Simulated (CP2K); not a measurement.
# C2HBF2 (SMILES C#CB(F)F): PM6

What is the vertical singlet–triplet gap of C2HBF2 at PM6? 

Program for the calculation: CP2K 2026.2.

4 further runs of the same task are left out: 1 that didn't finish, 3 set aside as unsound or not needed.

### Step 1. The structure to begin with

The species is C2HBF2 (6 atoms), meant as a singlet with charge 0. SMILES: `C#CB(F)F`. Geometry: relaxed at PBE0-D4/def2-TZVP.

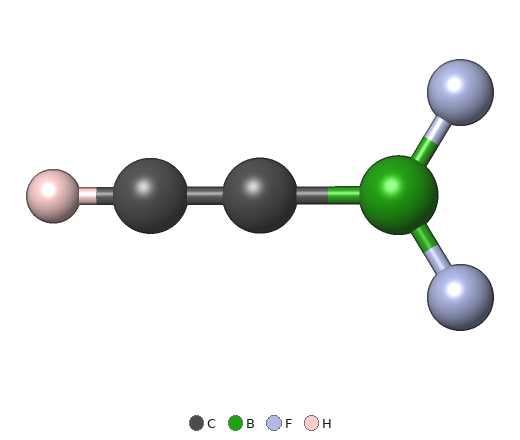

Viewed from a chosen angle; carbon dark grey, boron green, fluorine light blue, hydrogen pink.

### Step 2. The energy at PM6

Input file job.inp:

```
&GLOBAL
    PROJECT_NAME job
    RUN_TYPE ENERGY
    PRINT_LEVEL MEDIUM
&END

&FORCE_EVAL
    METHOD QS
    &DFT
        &QS
            METHOD PM6
            EPS_DEFAULT 1.0E-10
            &SE
                &COULOMB
                    CUTOFF [angstrom] 50
                    RC_RANGE [angstrom] 0
                &END
                &EXCHANGE
                    CUTOFF [angstrom] 50
                    RC_RANGE [angstrom] 0
                &END
            &END
        &END
        &POISSON
            PERIODIC NONE
            POISSON_SOLVER ANALYTIC
        &END
        &SCF
            SCF_GUESS ATOMIC
            EPS_SCF 1.0E-06
            MAX_SCF 80
            &DIAGONALIZATION
                ALGORITHM STANDARD
            &END
            &MIXING
                METHOD DIRECT_P_MIXING
                ALPHA 0.4
            &END
        &END
        &PRINT
            &MOMENTS
                PERIODIC F
                REFERENCE COM
                MAX_MOMENT 1
            &END
            &MO ON
                ENERGIES T
                OCCUPATION_NUMBERS T
                NDIGITS 6
                &EACH
                    QS_SCF 0
                &END
                ADD_LAST NUMERIC
            &END
            &HIRSHFELD OFF
            &END
        &END
    &END
    &SUBSYS
        &CELL
            ABC 11.3 9.9 11.9
            PERIODIC NONE
        &END
        &COORD
            SCALED T
            C    0.40548230   0.56692424   0.59182773
            C    0.46434071   0.53211616   0.51269328
            B    0.53873009   0.48813636   0.41268487
            F    0.49727876   0.40224747   0.33804622
            F    0.64666814   0.53469192   0.39792017
            H    0.35333186   0.59775253   0.66195378
        &END
    &END
&END
```

The run is started by

```bash
$ OMP_NUM_THREADS=1 cp2k.psmp -i job.inp > job.out 2>&1
```

Standard output:

```text
CP2K| version string:                                       CP2K version 2026.2
[...]
 GLOBAL| Method name                                                        CP2K
[...]
 GLOBAL| Run type                                                         ENERGY
[...]
                             - Atoms:                                          6
[...]
                             - Spherical basis functions:                     21
[...]
 Number of electrons:                                                         26
[...]
     1 P_Mix/Diag. 0.40E+00    0.0     0.85829266       -41.2221200132 -4.12E+01
[...]
    17 DIIS/Diag.  0.15E-06    0.0     0.00000018       -46.2300257839 -1.66E-11
  *** SCF run converged in    17 steps ***
  Core-core repulsion energy [eV]:                           1530.04223652592532
  Core Hamiltonian energy [eV]:                             -2097.86573528876988
  Two-electron integral energy [eV]:                        -1380.31895708299839
  Electronic energy [eV]:                                   -2788.02521383026897
  Total energy [eV]:                                        -1257.98297730434342
  Atomic reference energy [eV]:                              1252.10511296016830
  Heat of formation [kcal/mol]:                              -135.54678259761346
[...]
 SE_DIPOLE| Moment [Debye]          0.95334662      -0.49455615      -1.35076183
 SE_DIPOLE| Derivative [a.u.]       0.00000000       0.00000000       0.00000000
 ENERGY| Total FORCE_EVAL ( QS ) energy [hartree]            -46.230025783905354
[...]
```

It took 0.22 s on 1 thread of Arm Neoverse V2, shared host.

### Step 3. The triplet at the same level

Input file molecule.inp:

```
&GLOBAL
  PROJECT molecule
  RUN_TYPE ENERGY
  PRINT_LEVEL MEDIUM
&END GLOBAL

&FORCE_EVAL
  METHOD QUICKSTEP
  &DFT
    MULTIPLICITY 3
    LSD T
    # Quickstep
    &QS
      METHOD PM6
      EPS_DEFAULT 1.0E-10
      &SE
        &COULOMB
          CUTOFF [angstrom] 50
          RC_RANGE [angstrom] 0
        &END COULOMB
        &EXCHANGE
          CUTOFF [angstrom] 50
          RC_RANGE [angstrom] 0
        &END EXCHANGE
      &END SE
    &END QS
    &POISSON
      PERIODIC NONE
      POISSON_SOLVER ANALYTIC
    &END POISSON
    # SCF settings
    &SCF
      SCF_GUESS ATOMIC
      EPS_SCF 1.0E-06
      MAX_SCF 80
      &DIAGONALIZATION
        ALGORITHM STANDARD
      &END DIAGONALIZATION
      &MIXING
        METHOD DIRECT_P_MIXING
        ALPHA 0.4
      &END MIXING
    &END SCF
    &PRINT
      &MOMENTS
        PERIODIC F
        REFERENCE COM
        MAX_MOMENT 1
      &END MOMENTS
      &MO ON
        ENERGIES T
        OCCUPATION_NUMBERS T
        NDIGITS 6
        &EACH
          QS_SCF 0
        &END EACH
        ADD_LAST NUMERIC
      &END MO
      &HIRSHFELD OFF
      &END HIRSHFELD
    &END PRINT
  &END DFT
  # structure
  &SUBSYS
    &CELL
      ABC 11.3 9.9 11.9
      PERIODIC NONE
    &END CELL
    &COORD
      SCALED T
      C    0.40548230   0.56692424   0.59182773
      C    0.46434071   0.53211616   0.51269328
      B    0.53873009   0.48813636   0.41268487
      F    0.49727876   0.40224747   0.33804622
      F    0.64666814   0.53469192   0.39792017
      H    0.35333186   0.59775253   0.66195378
    &END COORD
  &END SUBSYS
&END FORCE_EVAL
```

The run is started by

```bash
$ OMP_NUM_THREADS=1 cp2k.psmp -i molecule.inp -o molecule.out
```

Standard output:

```text
CP2K| version string:                                       CP2K version 2026.2
[...]
 GLOBAL| Method name                                                        CP2K
[...]
 GLOBAL| Run type                                                         ENERGY
[...]
                             - Atoms:                                          6
[...]
                             - Spherical basis functions:                     21
[...]
 Number of electrons:                                                         14
[...]
     1 P_Mix/Diag. 0.40E+00    0.0     0.62119488       -41.2221200132 -4.12E+01
[...]
    30 DIIS/Diag.  0.13E-05    0.0     0.00000093       -46.0199630711 -4.45E-11
  *** SCF run converged in    30 steps ***
  Core-core repulsion energy [eV]:                           1530.04223652592532
  Core Hamiltonian energy [eV]:                             -2087.62097364955162
  Two-electron integral energy [eV]:                        -1389.37628613971515
  Electronic energy [eV]:                                   -2782.30911671940930
  Total energy [eV]:                                        -1252.26688019348398
  Atomic reference energy [eV]:                              1252.10511296016830
  Heat of formation [kcal/mol]:                                -3.73044131707310
[...]
 SE_DIPOLE| Moment [Debye]          3.19936015      -1.65767540      -4.53074993
 SE_DIPOLE| Derivative [a.u.]       0.00000000       0.00000000       0.00000000
 ENERGY| Total FORCE_EVAL ( QS ) energy [hartree]            -46.019963071145440
[...]
```

Wall time 0.24 s (1 thread of Arm Neoverse V2, shared host).

### Step 4. Summary of results

At PM6:

| quantity | value |
| --- | --- |
| singlet: total energy | -46.23003 Eh |
| singlet: dipole moment | 1.73 D |
| singlet: HOMO energy | -11.72 eV |
| singlet: heat of formation | -135.5 kcal/mol |
| triplet: total energy | -46.01996 Eh |
| triplet: dipole moment | 5.79 D |
| triplet: HOMO energy (highest over α and β) | -6.31 eV |
| triplet: heat of formation | -3.7 kcal/mol |
| vertical energy of the triplet above the singlet | 5.716 eV |

What this shows: At this shape the triplet lies 5.72 eV (552 kJ/mol) above the singlet.
